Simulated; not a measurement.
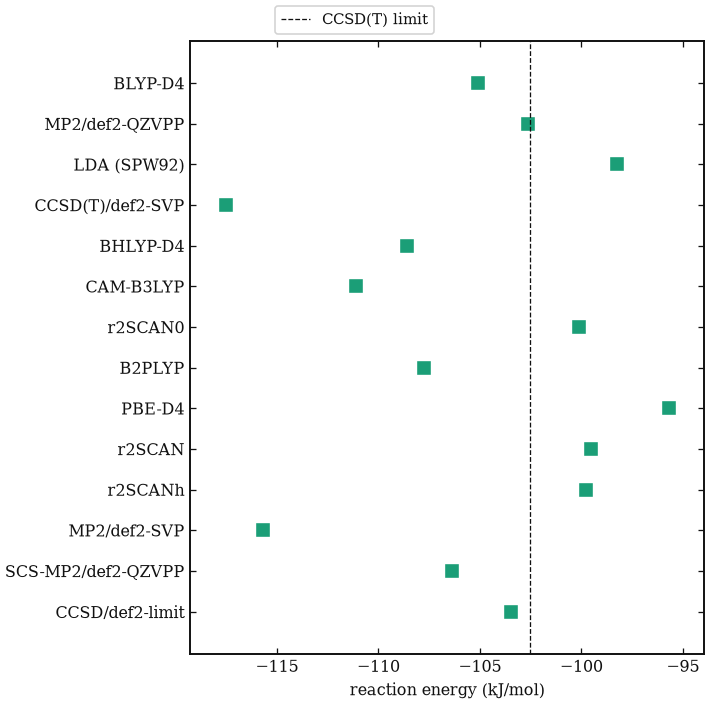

Electronic reaction energy of CH₇BGe (B[CH2][GeH3]) + CH₂ClFO (OC(F)Cl) → CH₃BClFO (BOC(F)Cl) + CH₆Ge ([CH3][GeH3]) (SMILES in brackets) at several levels (functionals in def2-TZVPP unless a basis is named), isolated molecules at PBE0-D4 triple-zeta geometries, minima by their frequencies, no zero-point or thermal terms. The line is frozen-core CCSD(T) at the basis limit (MP2 extrapolated from triple and quadruple zeta, plus CCSD(T) less MP2 in a smaller set). B2PLYP holds a correlation term that converges slowly with the basis, so part of the distance to the limit is basis error. No dispersion term is added to CAM-B3LYP, r2SCAN0, B2PLYP, r2SCAN and r2SCANh. The distance of MP2/def2-QZVPP, CCSD(T)/def2-SVP, MP2/def2-SVP and SCS-MP2/def2-QZVPP to the limit includes basis error.

Question: Which level comes closest to the line (CCSD(T) limit), and which misses most?

Answer: Closest MP2/def2-QZVPP (−102.6 kJ/mol), against −102.5 kJ/mol; farthest CCSD(T)/def2-SVP (−117.5 kJ/mol).

Question: Give the values.

Answer:
```
             level  kJ/mol  less CCSD(T) limit
           BLYP-D4  −105.1                −2.6
    MP2/def2-QZVPP  −102.6                −0.1
       LDA (SPW92)   −98.2                 4.3
  CCSD(T)/def2-SVP  −117.5               −15.0
          BHLYP-D4  −108.6                −6.1
         CAM-B3LYP  −111.1                −8.6
           r2SCAN0  −100.1                 2.4
            B2PLYP  −107.8                −5.3
            PBE-D4   −95.7                 6.8
            r2SCAN   −99.5                 3.0
           r2SCANh   −99.8                 2.8
      MP2/def2-SVP  −115.7               −13.2
SCS-MP2/def2-QZVPP  −106.4                −3.8
   CCSD/def2-limit  −103.5                −1.0
     CCSD(T) limit  −102.5                 0.0
```

Caveats: no scalar relativity up to krypton; outer-core shells are correlated without core-valence functions, which makes the correlated values less sure; one conformer of each flexible molecule.
